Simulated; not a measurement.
# The perfect (7,0) GaN nanotube, part 3 of 4

What gap, if any, does the (7,0) GaN nanotube have, and how does it change under strain?

DFT PBE, plane waves, PAW; relaxation of a wire's period (the session's first sound run).

So far, band gap (eV): step 3 (the wire at its relaxed period) 1.93.

**4. At a strained period, period over the relaxed period 0.96, k-mesh 1×1×12**

This step: DFT PBE, plane waves, PAW; relaxation at a fixed period.

The period is set to 0.96 times the relaxed one and the atoms relax within it: strain changes bond lengths and angles, which shifts the bands against each other. Against the first PBE run of this kind, the mesh along the wire has 12 points against 15.

The cell differs from the one that the last finished run ended in (c 5.516 → 5.295 Å).

Contents of input.yaml:

```yaml
crystal:
  lattice:
    - [13.94, 0.0, 0.0]
    - [0.0, 13.761, 0.0]
    - [0.0, 0.0, 5.294903402]
  atoms:
    - { symbol: Ga, position: [0.26851839, 0.612798719, 0.998737176] }
    - { symbol: Ga, position: [0.26851839, 0.387179609, 0.998737176] }
    - { symbol: Ga, position: [0.442859773, 0.753297833, 0.998717252] }
    - { symbol: Ga, position: [0.442859773, 0.246680495, 0.998717252] }
    - { symbol: Ga, position: [0.660108798, 0.703189951, 0.998721005] }
    - { symbol: Ga, position: [0.660108798, 0.296788377, 0.998721005] }
    - { symbol: Ga, position: [0.756968017, 0.499989164, 0.998740074] }
    - { symbol: "N", position: [0.258470602, 0.61771664, 0.334616632] }
    - { symbol: "N", position: [0.258470602, 0.382261688, 0.334616632] }
    - { symbol: "N", position: [0.440395652, 0.764286388, 0.33458767] }
    - { symbol: "N", position: [0.440395652, 0.235691941, 0.33458767] }
    - { symbol: "N", position: [0.667047721, 0.712025404, 0.334601905] }
    - { symbol: "N", position: [0.667047721, 0.287952924, 0.334601905] }
    - { symbol: "N", position: [0.768143763, 0.499989164, 0.334629977] }
    - { symbol: Ga, position: [0.243011121, 0.499989164, 0.498740074] }
    - { symbol: Ga, position: [0.339870341, 0.703189951, 0.498721005] }
    - { symbol: Ga, position: [0.339870341, 0.296788377, 0.498721005] }
    - { symbol: Ga, position: [0.557119366, 0.753297833, 0.498717252] }
    - { symbol: Ga, position: [0.557119366, 0.246680495, 0.498717252] }
    - { symbol: Ga, position: [0.731460749, 0.612798719, 0.498737176] }
    - { symbol: Ga, position: [0.731460749, 0.387179609, 0.498737176] }
    - { symbol: "N", position: [0.231835375, 0.499989164, 0.834629977] }
    - { symbol: "N", position: [0.332931418, 0.712025404, 0.834601905] }
    - { symbol: "N", position: [0.332931418, 0.287952924, 0.834601905] }
    - { symbol: "N", position: [0.559583486, 0.764286388, 0.83458767] }
    - { symbol: "N", position: [0.559583486, 0.235691941, 0.83458767] }
    - { symbol: "N", position: [0.741508537, 0.61771664, 0.834616632] }
    - { symbol: "N", position: [0.741508537, 0.382261688, 0.834616632] }
kpoints:
  mp_grid: { grid: [1, 1, 12] }
  band_path: { path: ["Γ", Z], npoints: 90 }
scf:
  occupations: { method: fermi_dirac, width: 0.05 }
hamiltonian:
  xc: pbe
relax:
  max_steps: 40
  f_tol: 0.02
output:
  stress: true
```

Started as:

```bash
$ dft run input.yaml --threads 4 --pin off --max-ram 16384MiB --backend cpu --events-out ev --progress --plain --runs-dir out
```

Numbers of over 12 decimals in the logs are rounded to 6 here.

The program printed:

```text
Warning: output.stress: scf.convergence.dr2_threshold = 1e-7 eV (the SCF's general default) is looser than the 2.8e-9 eV advised for a printed stress (1e-10 eV for each atom of the cell: 28). What an SCF threshold leaves in a stress goes as its square root, and in the free energy as the threshold itself, and one threshold admits the most on a small cell: [figures from the program's tests cut] Every solve of this run  [...]
[...]
Crystal: 28 atoms, lattice volume = 1015.713 Å³
Basis set: ecut = 420 eV, 19783 PW (Γ), exchange–correlation on 192×192×72 points (8 copies of the dense FFT grid, shifted against one another)
Bands: 154, of which v1, the nominal top of the filled ones, is band 126 counted from 1 (125 counted from 0)
Symmetry: 4 space group operations
[...]
k-points: 7 of 12 (time reversal used)
[...]
SCF iter   1: F=—  HF=-58337.563977 eV  |F-HF|=—  |Δ(HF+E_count)|=         —  Δρ=1.47e-3  dr2=1.88e-2  ethr=1.77e-3  ⟨swp⟩=6.4  Hψ=4443  notcnv=0  defer=31
[...]
SCF iter   6: F=-58337.603626 eV  HF=-58337.603626 eV  |F-HF|=5.81e-7  |Δ(HF+E_count)|=   3.91e-6  Δρ=1.12e-5  dr2=1.25e-6  ethr=2.09e-9  ⟨swp⟩=2.0  Hψ=3658  notcnv=0
SCF 1 converged in 6 iterations: F = -58337.603626 eV  dr2 = 1.25e-6
[...]
relax step   1: F+E_penalty+E_count = -58337.60362556 eV  Δ(F+E_penalty+E_count) = +0.000e0 eV  max|allowed force component| = 9.340e-1 eV/Å  Δτ_max = 0.0000 Å  (6 SCF iters, dr2 threshold 1.00e-5 eV, accepted)
[...]
SCF iter   6: F=-58337.908359 eV  HF=-58337.908366 eV  |F-HF|=7.77e-6  |Δ(HF+E_count)|=   2.34e-5  Δρ=2.96e-5  dr2=5.39e-6  ethr=1.21e-8  ⟨swp⟩=4.0  Hψ=3513  notcnv=0
SCF 2 converged in 6 iterations: F = -58337.908359 eV  dr2 = 5.39e-6
[...]
relax step   2: F+E_penalty+E_count = -58337.90835856 eV  Δ(F+E_penalty+E_count) = -3.047e-1 eV  max|allowed force component| = 5.854e-1 eV/Å  Δτ_max = 0.0488 Å  (6 SCF iters, dr2 threshold 5.45e-5 eV, accepted)
SCF iter   1: F=—  HF=-58338.117799 eV  |F-HF|=—  |Δ(HF+E_count)|=         —  Δρ=3.69e-3  dr2=1.78e-1  ethr=3.96e-4  ⟨swp⟩=3.7  Hψ=2452  notcnv=0  defer=150
[...]
SCF iter   5: F=-58338.067881 eV  HF=-58338.067879 eV  |F-HF|=2.05e-6  |Δ(HF+E_count)|=   4.63e-5  Δρ=4.63e-5  dr2=1.70e-5  ethr=8.50e-9  ⟨swp⟩=3.0  Hψ=4377  notcnv=0
SCF 3 converged in 5 iterations: F = -58338.067881 eV  dr2 = 1.70e-5
relax step   3: F+E_penalty+E_count = -58338.06788137 eV  Δ(F+E_penalty+E_count) = -1.595e-1 eV  max|allowed force component| = 5.198e-2 eV/Å  Δτ_max = 0.0401 Å  (5 SCF iters, dr2 threshold 2.14e-5 eV, accepted)
SCF iter   1: F=—  HF=-58338.076770 eV  |F-HF|=—  |Δ(HF+E_count)|=         —  Δρ=9.23e-4  dr2=1.74e-2  ethr=4.51e-5  ⟨swp⟩=2.4  Hψ=2109  notcnv=0  defer=145
[...]
SCF iter   7: F=-58338.071816 eV  HF=-58338.071816 eV  |F-HF|=2.56e-8  |Δ(HF+E_count)|=   1.06e-7  Δρ=2.03e-6  dr2=5.23e-8  ethr=3.97e-11  ⟨swp⟩=3.0  Hψ=4278  notcnv=0
SCF 4 converged in 7 iterations: F = -58338.071816 eV  dr2 = 5.23e-8
[...]
relax step   4: F+E_penalty+E_count = -58338.07181619 eV  Δ(F+E_penalty+E_count) = -3.935e-3 eV  max|allowed force component| = 1.275e-2 eV/Å  Δτ_max = 0.0124 Å  (7 SCF iters, accepted)
[...]
the band table was solved once a step of the walk had ended and its energy, with any forces and stress, was formed, with the checks that follow a solve (5221 applications of the Hamiltonian). They found nothing against the state; the energy, forces and stress were not computed again (output.eigenvalues in the input reference)
[...]
SCF converged after 7 iterations
Free energy (F): -58338.071816 eV
[...]
Internal energy: -58338.071816 eV  (E = F + TS)
E sigma→0 (E₀):  -58338.071816 eV
Fermi energy:    0.191261 eV
[...]
--- Forces (eV/Å), atoms counted from 1 ---
  atom   1  Ga    -0.00829162     0.00372188    -0.01263725
  atom   2  Ga    -0.00829162    -0.00372188    -0.01263725
  atom   3  Ga    -0.00212222     0.00894149    -0.01266327
  atom   4  Ga    -0.00212222    -0.00894149    -0.01266327
  atom   5  Ga     0.00585469     0.00709610    -0.01269811
  atom   6  Ga     0.00585469    -0.00709610    -0.01269811
  atom   7  Ga     0.00906919     0.00000000    -0.01232033
  atom   8  N      0.01126166    -0.00549736     0.01247029
  atom   9  N      0.01126166     0.00549736     0.01247029
  atom  10  N      0.00287342    -0.01254151     0.01275429
  atom  11  N      0.00287342     0.01254151     0.01275429
  atom  12  N     -0.00791013    -0.00997236     0.01271438
  atom  13  N     -0.00791013     0.00997236     0.01271438
  atom  14  N     -0.01243900     0.00000000     0.01244717
  atom  15  Ga    -0.00906919     0.00000000    -0.01232033
  atom  16  Ga    -0.00585469     0.00709610    -0.01269811
  atom  17  Ga    -0.00585469    -0.00709610    -0.01269811
  atom  18  Ga     0.00212222     0.00894149    -0.01266327
  atom  19  Ga     0.00212222    -0.00894149    -0.01266327
  atom  20  Ga     0.00829162     0.00372188    -0.01263725
  atom  21  Ga     0.00829162    -0.00372188    -0.01263725
  atom  22  N      0.01243900     0.00000000     0.01244717
  atom  23  N      0.00791013    -0.00997236     0.01271438
  atom  24  N      0.00791013     0.00997236     0.01271438
  atom  25  N     -0.00287342    -0.01254151     0.01275429
  atom  26  N     -0.00287342     0.01254151     0.01275429
  atom  27  N     -0.01126166    -0.00549736     0.01247029
  atom  28  N     -0.01126166     0.00549736     0.01247029
  max |Σ_I F_I| component: 1.50e-5 eV/Å
--- Stress (GPa, compression-positive) ---
       -0.023464       0.000000       0.000000
        0.000000      -0.016412       0.000000
        0.000000       0.000000       4.382746
  P = ⅓ Tr σ = 1.4476 GPa (14.476 kbar)
--- Band table (eV; the first three rows and the last of 7) ---
  k-point 0: bands = [... 122 lower, -0.9478, -0.9039, -0.9016, -0.7909, 1.1467, 2.2207, 2.2320, 2.7209, ... 24 higher]
  k-point 1: bands = [... 122 lower, -0.9616, -0.9542, -0.9362, -0.9337, 1.2824, 2.2835, 2.2951, 2.7251, ... 24 higher]
  k-point 2: bands = [... 122 lower, -1.0300, -1.0268, -0.9819, -0.9740, 1.5920, 2.4666, 2.4785, 2.7481, ... 24 higher]
  k-point 6: bands = [... 122 lower, -1.2093, -1.2093, -1.2059, -1.2059, 2.9733, 2.9733, 3.3130, 3.3130, ... 24 higher]
--- Relaxed structure (4 steps of the walk, 4 accepted, 0 SCFs on fresh bases) ---
  F+E_penalty+E_count = -58338.07181619 eV   max|allowed force component| = 1.275e-2 eV/Å
  atoms:
    - { symbol: Ga, position: [0.264407, 0.614732, 0.993874] }
    - { symbol: Ga, position: [0.264407, 0.385247, 0.993874] }
    - { symbol: Ga, position: [0.441870, 0.757540, 0.993837] }
    - { symbol: Ga, position: [0.441870, 0.242438, 0.993837] }
    - { symbol: Ga, position: [0.662913, 0.706630, 0.993848] }
    - { symbol: Ga, position: [0.662913, 0.293348, 0.993848] }
    - { symbol: Ga, position: [0.761560, 0.499989, 0.993891] }
    - { symbol: N, position: [0.252809, 0.620423, 0.339493] }
    - { symbol: N, position: [0.252809, 0.379556, 0.339493] }
    - { symbol: N, position: [0.439032, 0.770213, 0.339444] }
    - { symbol: N, position: [0.439032, 0.229765, 0.339444] }
    - { symbol: N, position: [0.670909, 0.716827, 0.339466] }
    - { symbol: N, position: [0.670909, 0.283151, 0.339466] }
    - { symbol: N, position: [0.774498, 0.499989, 0.339519] }
    - { symbol: Ga, position: [0.238419, 0.499989, 0.493891] }
    - { symbol: Ga, position: [0.337066, 0.706630, 0.493848] }
    - { symbol: Ga, position: [0.337066, 0.293348, 0.493848] }
    - { symbol: Ga, position: [0.558110, 0.757540, 0.493837] }
    - { symbol: Ga, position: [0.558110, 0.242438, 0.493837] }
    - { symbol: Ga, position: [0.735572, 0.614732, 0.493874] }
    - { symbol: Ga, position: [0.735572, 0.385247, 0.493874] }
    - { symbol: N, position: [0.225481, 0.499989, 0.839519] }
    - { symbol: N, position: [0.329070, 0.716827, 0.839466] }
    - { symbol: N, position: [0.329070, 0.283151, 0.839466] }
    - { symbol: N, position: [0.560947, 0.770213, 0.839444] }
    - { symbol: N, position: [0.560947, 0.229765, 0.839444] }
    - { symbol: N, position: [0.747170, 0.620423, 0.839493] }
    - { symbol: N, position: [0.747170, 0.379556, 0.839493] }
```

Wall time 15 min (4 threads of Arm Neoverse N1, shared host); peak memory 8.4 GiB; 59 min of CPU time.

Relaxation path:

```csv
step,energy less that of the first step (eV),largest force component (eV/Å)
1,0.0000,0.9340
2,-0.3047,0.5854
3,-0.4643,0.0520
4,-0.4682,0.0128
```

Forces are held to the 4 operations that the run works with; a distortion that breaks them can't arise in this run.

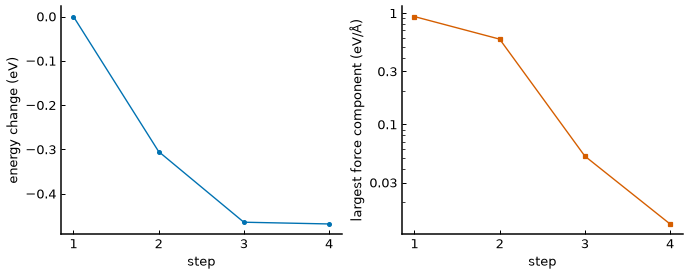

Energy and largest force along the relaxation.

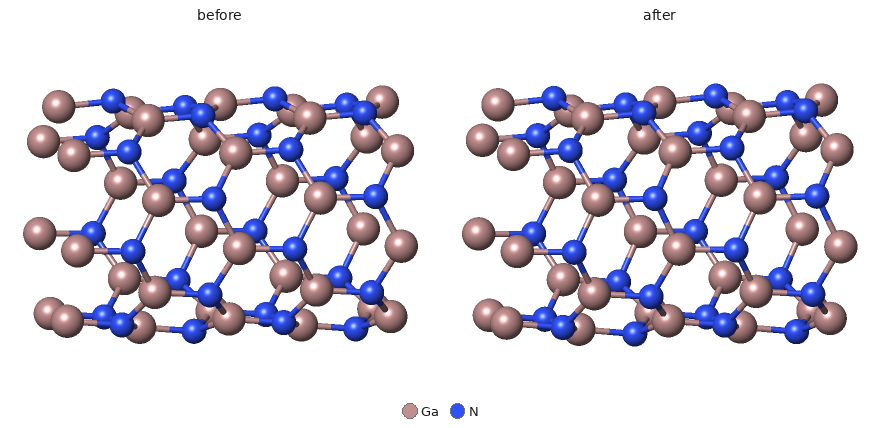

The structure before and after the relaxation, drawn at the same scale.

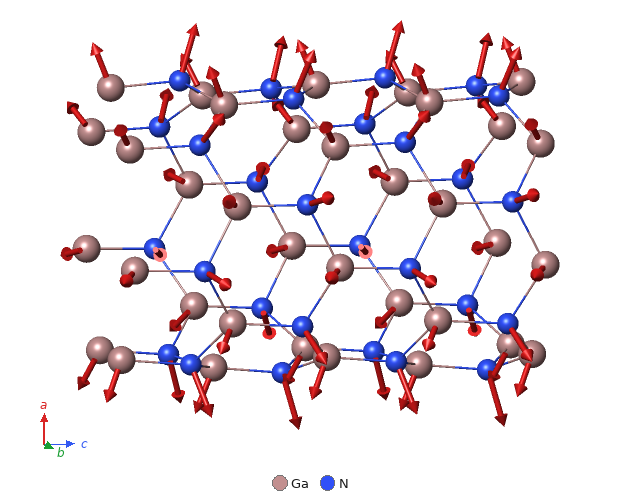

Displacements in the relaxation, exaggerated; the longest in the cell stands for 0.09 Å. 1×1×2 cells are drawn. Some periodic images of atoms are drawn too.

The atoms that moved most (Å):

```
atom      dx      dy     dz  length
 N14   0.089   0.000  0.026   0.092
 N22  -0.089   0.000  0.026   0.092
  N8  -0.079   0.037  0.026   0.091
  N9  -0.079  -0.037  0.026   0.091
 N27   0.079   0.037  0.026   0.091
 N28   0.079  -0.037  0.026   0.091
 N23  -0.054   0.066  0.026   0.089
 N24  -0.054  -0.066  0.026   0.089
```

Final coordinates:

```cif
data_structure
_symmetry_space_group_name_H-M 'P 1'
_symmetry_Int_Tables_number 1
_cell_length_a 13.9400
_cell_length_b 13.7610
_cell_length_c 5.2949
_cell_angle_alpha 90.000
_cell_angle_beta 90.000
_cell_angle_gamma 90.000
_cell_volume 1015.71
loop_
_atom_site_label
_atom_site_type_symbol
_atom_site_fract_x
_atom_site_fract_y
_atom_site_fract_z
_atom_site_occupancy
Ga1 Ga 0.26441 0.61473 0.99387 1
Ga2 Ga 0.26441 0.38525 0.99387 1
Ga3 Ga 0.44187 0.75754 0.99384 1
Ga4 Ga 0.44187 0.24244 0.99384 1
Ga5 Ga 0.66291 0.70663 0.99385 1
Ga6 Ga 0.66291 0.29335 0.99385 1
Ga7 Ga 0.76156 0.49999 0.99389 1
N8 N 0.25281 0.62042 0.33949 1
N9 N 0.25281 0.37956 0.33949 1
N10 N 0.43903 0.77021 0.33944 1
N11 N 0.43903 0.22976 0.33944 1
N12 N 0.67091 0.71683 0.33947 1
N13 N 0.67091 0.28315 0.33947 1
N14 N 0.77450 0.49999 0.33952 1
Ga15 Ga 0.23842 0.49999 0.49389 1
Ga16 Ga 0.33707 0.70663 0.49385 1
Ga17 Ga 0.33707 0.29335 0.49385 1
Ga18 Ga 0.55811 0.75754 0.49384 1
Ga19 Ga 0.55811 0.24244 0.49384 1
Ga20 Ga 0.73557 0.61473 0.49387 1
Ga21 Ga 0.73557 0.38525 0.49387 1
N22 N 0.22548 0.49999 0.83952 1
N23 N 0.32907 0.71683 0.83947 1
N24 N 0.32907 0.28315 0.83947 1
N25 N 0.56095 0.77021 0.83944 1
N26 N 0.56095 0.22976 0.83944 1
N27 N 0.74717 0.62042 0.83949 1
N28 N 0.74717 0.37956 0.83949 1
```

This step gave:

| Quantity | Value |
| --- | --- |
| band gap | 1.938 eV |

Electronic bands along the path, in eV, zero at the Fermi level; v1 is the highest filled band, c1 the lowest empty one:

```
point     v4     v3     v2     v1    c1    c2    c3    c4
    Γ  -1.14  -1.10  -1.09  -0.98  0.96  2.03  2.04  2.53
    Z  -1.40  -1.40  -1.40  -1.40  2.78  2.78  3.12  3.12
```

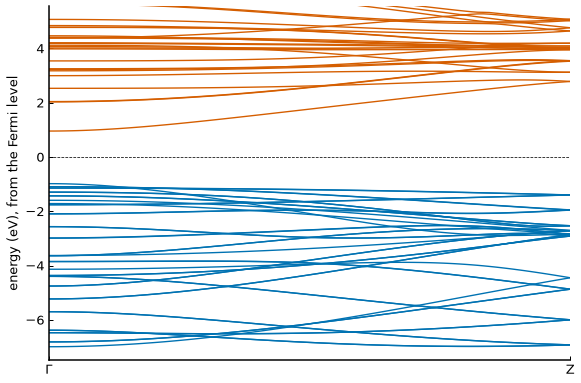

Electronic bands along the path; lines of filled and empty bands in two colours.

The gap is 1.94 eV, against 1.93 eV under PBE at the relaxed period.

**5. Strain along the wire, period over the relaxed period 0.98, k-mesh 1×1×12**

The period is set to 0.98 times the relaxed one and the atoms relax within it: strain changes bond lengths and angles, which shifts the bands against each other. Against the first PBE run of this kind, the mesh along the wire has 12 points against 15.

The cell differs from the one that the last finished run ended in (c 5.295 → 5.405 Å).

Changes to input.yaml since step 4:

```diff
@@ -4,3 +4,3 @@
     - [0.0, 13.761, 0.0]
-    - [0.0, 0.0, 5.294903402]
+    - [0.0, 0.0, 5.4052138895]
   atoms:
```

The program printed:

```text
[...]
Crystal: 28 atoms, lattice volume = 1036.873 Å³
Basis set: ecut = 420 eV, 20193 PW (Γ), exchange–correlation on 192×192×80 points (8 copies of the dense FFT grid, shifted against one another)
Bands: 154, of which v1, the nominal top of the filled ones, is band 126 counted from 1 (125 counted from 0)
Symmetry: 4 space group operations
[...]
- { symbol: Ga, position: [0.733535, 0.386230, 0.496483] }
    - { symbol: N, position: [0.228600, 0.499989, 0.836906] }
    - { symbol: N, position: [0.331002, 0.714385, 0.836859] }
    - { symbol: N, position: [0.331002, 0.285593, 0.836859] }
    - { symbol: N, position: [0.560259, 0.767172, 0.836836] }
    - { symbol: N, position: [0.560259, 0.232807, 0.836836] }
    - { symbol: N, position: [0.744372, 0.619064, 0.836884] }
    - { symbol: N, position: [0.744372, 0.380914, 0.836884] }
[key lines of the parts left out:]
SCF converged after 7 iterations
Free energy (F): -58338.510237 eV
Fermi energy:    0.081300 eV
P = ⅓ Tr σ = 0.7275 GPa (7.275 kbar)
```

Run time: 15 min. Hardware: 4 threads; peak memory 8.6 GiB.

The steps of the relaxation:

```csv
step,energy less that of the first step (eV),largest force component (eV/Å)
1,0.0000,0.3964
2,-0.0673,0.2537
3,-0.1002,0.0250
4,-0.1009,0.0150
```

Forces are held to the 4 operations that the run works with; a distortion that breaks them can't arise in this run.

The atoms that moved most (Å):

```csv
atom,dx,dy,dz,length
N14,0.045,0.000,0.012,0.047
N22,-0.045,0.000,0.012,0.047
N8,-0.040,0.019,0.012,0.046
N9,-0.040,-0.019,0.012,0.046
N27,0.040,0.019,0.012,0.046
N28,0.040,-0.019,0.012,0.046
N23,-0.027,0.032,0.012,0.044
N24,-0.027,-0.032,0.012,0.044
```

Final coordinates:

```xyz
28
Lattice="13.9400 0.0000 0.0000 0.0000 13.7610 0.0000 0.0000 0.0000 5.4052" Properties=species:S:1:pos:R:3
Ga    3.7142    8.4458    5.3862
Ga    3.7142    5.3149    5.3862
Ga    6.1666   10.3942    5.3860
Ga    6.1666    3.3665    5.3860
Ga    9.2214    9.6996    5.3861
Ga    9.2214    4.0611    5.3861
Ga   10.5846    6.8804    5.3863
N     3.5632    8.5189    1.8209
N     3.5632    5.2418    1.8209
N     6.1297   10.5570    1.8207
N     6.1297    3.2037    1.8207
N     9.3255    9.8307    1.8208
N     9.3255    3.9301    1.8208
N    10.7530    6.8804    1.8210
Ga    3.3552    6.8804    2.6837
Ga    4.7183    9.6996    2.6835
Ga    4.7183    4.0611    2.6835
Ga    7.7731   10.3942    2.6834
Ga    7.7731    3.3665    2.6834
Ga   10.2255    8.4458    2.6836
Ga   10.2255    5.3149    2.6836
N     3.1867    6.8804    4.5237
N     4.6142    9.8307    4.5234
N     4.6142    3.9301    4.5234
N     7.8100   10.5570    4.5233
N     7.8100    3.2037    4.5233
N    10.3765    8.5189    4.5235
N    10.3765    5.2418    4.5235
```

The electronic bands at the labelled points (eV, zero at the Fermi level; v1 is the highest filled band, c1 the lowest empty one):

| point | v4 | v3 | v2 | v1 | c1 | c2 | c3 | c4 |
| --- | --- | --- | --- | --- | --- | --- | --- | --- |
| Γ | -1.09 | -1.08 | -1.06 | -1.06 | 0.94 | 2.01 | 2.02 | 2.56 |
| Z | -1.34 | -1.34 | -1.34 | -1.34 | 2.81 | 2.81 | 3.16 | 3.16 |

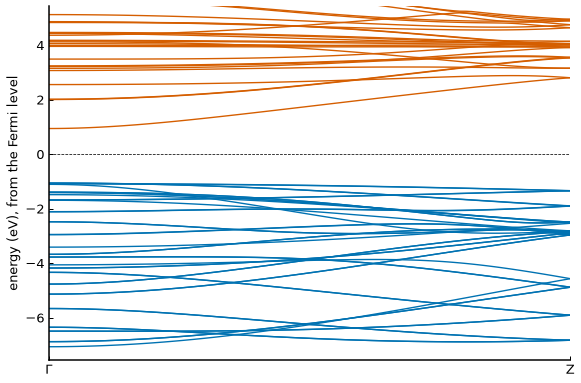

Electronic bands along the path; lines of filled and empty bands in two colours.

The gap is 2.00 eV, against 1.93 eV under PBE at the relaxed period.

[end of part 3 of 4]

[Logs are printed without paths, hosts, clocks, repeated set-up lines and the standing remarks that a program may print on its own settings, such as how far it seeks lower states.]

[Hosts, paths, dates, database ids (printed as entryN), source tags and the programs' standing remarks are cut or masked in the printed files.]
